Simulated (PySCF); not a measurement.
# C₃H₃F₆P: runs on many settings, part 2 of 2

PySCF 2.14.0. Atoms count from 0. Earlier steps stand in the parts before.

### 6 Spin-spin couplings: PW91/ANO-RCC-VDZP

Job settings and geometry (Å):

```
{"job": {"kind": "j", "xc": "PW91", "basis": "ANO-RCC-VDZP", "scf": {"conv": 1e-07, "guess": "atom"}}, "charge": 0, "multiplicity": 1}
C     -0.841086    -1.395893    -0.106519
P     -0.250949     0.100887    -0.990364
C     -0.788675     1.370398     0.317583
F     -0.539295     1.010659     1.581267
F     -0.222425     2.559645     0.118713
F     -2.116508     1.531767     0.218451
C      1.558457     0.012306    -0.416467
F      1.720701    -0.295809     0.874755
F      2.171874    -0.949738    -1.121497
F      2.207531     1.153440    -0.642479
H     -0.519636    -1.409205     0.936188
H     -0.454879    -2.272284    -0.626856
H     -1.929498    -1.415685    -0.160504
```

Method: PW91/ANO-RCC-VDZP indirect spin-spin coupling, non-relativistic, gas phase.

The log of the run:

```text
final grid: 131296 points
cycle   1  E = -1056.0829636485  dE =  2.133e+00  |g| = 1.233e+00  |ddm| = 5.208e+00
cycle   2  E = -1055.5189002449  dE =  5.641e-01  |g| = 1.993e+00  |ddm| = 2.612e+00
cycle   3  E = -1056.3821804179  dE = -8.633e-01  |g| = 2.662e-01  |ddm| = 1.964e+00
cycle   4  E = -1056.3968523814  dE = -1.467e-02  |g| = 1.070e-01  |ddm| = 3.795e-01
cycle   5  E = -1056.3988980868  dE = -2.046e-03  |g| = 3.758e-02  |ddm| = 1.072e-01
cycle   6  E = -1056.3992145706  dE = -3.165e-04  |g| = 9.854e-03  |ddm| = 4.471e-02
cycle   7  E = -1056.3992292892  dE = -1.472e-05  |g| = 3.856e-03  |ddm| = 1.081e-02
cycle   8  E = -1056.3992326043  dE = -3.315e-06  |g| = 7.033e-04  |ddm| = 4.336e-03
cycle   9  E = -1056.3992327043  dE = -9.999e-08  |g| = 2.898e-04  |ddm| = 1.017e-03
converged SCF energy = -1056.3992327043

Indirect spin-spin couplings (Hz)
  i      j    bonds     total        FC       PSO       DSO        SD
  0 C    1 P    1      1.401     1.268    -5.344     0.276     5.202
  0 C    3 F    3      7.234     8.016    -1.007     0.235    -0.009
  0 C    4 F    3      4.353     4.316     0.335    -0.311     0.012
  0 C    5 F    3     -0.576    -0.448    -0.215     0.087     0.000
  0 C    7 F    3      7.203     7.989    -1.011     0.235    -0.010
  0 C    8 F    3     -0.554    -0.423    -0.217     0.087    -0.000
  0 C    9 F    3      4.391     4.354     0.336    -0.311     0.013
  0 C   10 H    1    116.652   114.852     0.824     0.977         -
  0 C   11 H    1    106.834   104.869     1.097     0.868         -
  0 C   12 H    1    106.824   104.859     1.097     0.868         -
  1 P    2 C    1     17.140    16.622    -5.188     0.505     5.201
  1 P    3 F    2    -11.008   -25.079    -6.858     0.145    20.784
  1 P    4 F    2    160.861   163.003   -10.207     0.204     7.862
  1 P    5 F    2    220.539   221.578    -5.819     0.231     4.548
  1 P    6 C    1     17.109    16.592    -5.189     0.505     5.201
  1 P    7 F    2    -11.069   -25.135    -6.854     0.145    20.775
  1 P    8 F    2    220.334   221.370    -5.837     0.231     4.570
  1 P    9 F    2    161.592   163.734   -10.180     0.204     7.834
  1 P   10 H    2     -2.093    -0.035    -1.853     0.078    -0.283
  1 P   11 H    2     11.894    12.189    -0.824     0.084     0.446
  1 P   12 H    2     11.653    11.939    -0.818     0.084     0.448
  2 C    3 F    1   -284.931  -249.381   -42.405     1.642     5.213
  2 C    4 F    1   -262.166  -227.381   -41.999     1.606     5.608
  2 C    5 F    1   -255.677  -225.486   -38.421     1.572     6.658
  2 C    7 F    3      0.918     0.374     0.230     0.324    -0.009
  2 C    8 F    3     15.997    16.480     0.238    -0.172    -0.549
  2 C    9 F    3     -1.313    -1.868     0.097     0.284     0.174
  2 C   10 H    3      4.993     4.874    -0.296     0.416         -
  2 C   11 H    3     13.487    13.584     0.117    -0.214         -
  2 C   12 H    3      0.294     0.234    -0.216     0.276         -
  3 F    4 F    2    143.957   152.687   -51.127     0.152    42.246
  3 F    5 F    2    170.304   164.266   -40.388     0.101    46.325
  3 F    6 C    3      0.900     0.356     0.230     0.323    -0.008
  3 F    7 F    4     37.792    37.243    -2.028     1.612     0.965
  3 F    8 F    4      8.750     9.589     0.202    -0.930    -0.111
  3 F    9 F    4      3.698     0.156     3.891     0.015    -0.365
  3 F   10 H    4      2.933     2.339    -1.568     2.273    -0.111
  3 F   11 H    4      0.777     1.143     0.680    -0.872    -0.174
  4 F    5 F    2    203.579   161.917    -9.131    -0.020    50.813
  4 F    6 C    3     -1.294    -1.848     0.097     0.284     0.174
  4 F    7 F    4      3.692     0.159     3.888     0.017    -0.373
  4 F    8 F    4      2.842     3.303     0.563    -0.972    -0.051
  4 F    9 F    4     18.714    21.193    -4.353     1.265     0.610
  4 F   10 H    4     -1.227    -0.780     0.596    -1.023    -0.021
  4 F   11 H    4      7.645     7.873     1.086    -1.495     0.181
  4 F   12 H    4     -1.889    -1.046     0.522    -1.240    -0.125
  5 F    6 C    3     16.013    16.496     0.238    -0.172    -0.549
  5 F    7 F    4      8.759     9.582     0.215    -0.930    -0.108
  5 F    8 F    4     23.177    20.608     0.367    -1.213     3.415
  5 F    9 F    4      2.827     3.285     0.563    -0.972    -0.050
  5 F   10 H    4      0.484    -0.094     0.803    -0.054    -0.172
  5 F   11 H    4     -1.177    -0.844     0.890    -1.071    -0.152
  5 F   12 H    4      0.610     0.265    -0.671     1.118    -0.103
  6 C    7 F    1   -284.902  -249.355   -42.402     1.642     5.213
  6 C    8 F    1   -255.694  -225.490   -38.429     1.572     6.653
  6 C    9 F    1   -262.133  -227.373   -41.986     1.606     5.619
  6 C   10 H    3      5.052     4.931    -0.297     0.418         -
  6 C   11 H    3      0.262     0.203    -0.214     0.273         -
  6 C   12 H    3     13.461    13.559     0.116    -0.214         -
  7 F    8 F    2    170.096   164.153   -40.454     0.101    46.297
  7 F    9 F    2    144.308   152.959   -51.045     0.152    42.243
  7 F   10 H    4      2.902     2.308    -1.571     2.278    -0.113
  7 F   12 H    4      0.745     1.111     0.675    -0.869    -0.173
  8 F    9 F    2    203.296   161.614    -9.100    -0.020    50.802
  8 F   10 H    4      0.494    -0.086     0.799    -0.047    -0.172
  8 F   11 H    4      0.638     0.298    -0.667     1.110    -0.104
  8 F   12 H    4     -1.162    -0.829     0.892    -1.073    -0.153
  9 F   10 H    4     -1.226    -0.777     0.594    -1.023    -0.021
  9 F   11 H    4     -1.890    -1.049     0.525    -1.240    -0.125
  9 F   12 H    4      7.644     7.873     1.086    -1.495     0.180
 10 H   11 H    2    -16.436   -16.559     1.917    -1.795         -
 10 H   12 H    2    -16.479   -16.604     1.914    -1.790         -
 11 H   12 H    2    -19.188   -19.300     2.120    -2.007         -
```

Run time: 80 s. Hardware: 1 thread of Arm Neoverse V1, shared host; peak memory 0.73 GiB.

The basis is not made for couplings: without tight functions at the nuclei these values are rough.

Couplings of 1 Hz or more, nine at most for each number of bonds, with means over like pairs (isotopes 13C, 19F, 1H, 31P):

```tsv
pair	bonds	J (Hz)	Fermi contact (Hz)
C2–F3	1	-267.6	-234.1
C0–H10	1	110.1	108.2
P1–C2	1	17.1	16.6
C0–P1	1	1.4	1.3
F3–F4	2	172.6	159.6
P1–F3	2	123.5	119.9
H10–H11	2	-17.4	-17.5
P1–H10	2	7.2	8.0
C2–H10	3	6.3	6.2
C2–F7	3	5.2	5.0
C0–F3	3	3.7	4.0
F3–F7	4	12.3	11.7
```

The spin-dipole term was solved for some atoms only; pairs without it lack that part.

The response was solved for the nuclei of F, H, P alone, so couplings that need other nuclei can be missing.

### 7 Side by side: electronic excitations

Excitations and ground-state properties, with basis size and wall time:

```tsv
run	lowest singlet (eV)	brightest (eV)	f	gap (eV)	α (Å³)	μ (D)	functions	time
BHandHLYP/def2-SVPD	7.27	7.27	0.115	10.25	9.53	2.79	246	45 s
LDA/ANO-RCC-VDZP in dimethylsulfoxide	6.47	8.47	0.180	5.79	12.15	3.40	159	20 s
```

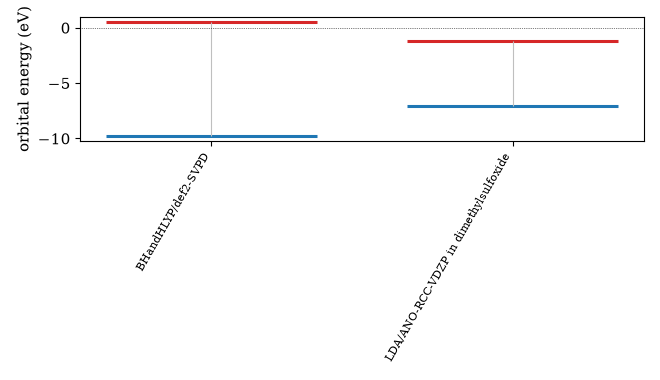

HOMO (blue) and LUMO (red) run by run.

### 8 Outcome

The summary covers parts 1 to 2.

| quantity | value |
| --- | --- |
| lowest singlet (BHandHLYP/def2-SVPD) | 7.27 eV (171 nm), f = 0.115 |
| lowest triplet | 5.45 eV |
| largest coupling of the table (PW91/ANO-RCC-VDZP) | 1J(C,F) C2–F3, -267.6 Hz |
| range of the lowest singlet | 6.47 to 7.27 eV |
| property runs in this session | 5, of which 1 failed and 1 gave unsound results |

What this shows: Single values in the summary come from the first run of each kind that ended normally (BHandHLYP/def2-SVPD; PW91/ANO-RCC-VDZP), which need not be the best level. The first singlet state (HOMO→LUMO 0.90) lies at 7.27 eV and is bright. The lowest triplet lies 1.81 eV below the lowest singlet. Of the pairs tabulated at PW91/ANO-RCC-VDZP, C2–F3 (mean over like pairs) couples most strongly (-267.6 Hz; Fermi contact -234.1 Hz). Density functionals describe couplings to fluorine poorly, F–F couplings above all, so those rows are rough. The lowest singlet runs from 6.47 eV (LDA/ANO-RCC-VDZP in dimethylsulfoxide) to 7.27 eV (BHandHLYP/def2-SVPD), while the orbital gap spans 5.79 to 10.25 eV. The lowest state need not be the same one in every run. The runs solved for a few states only, so the brightest column depends on that window. Couplings from bases without tight functions are rough.
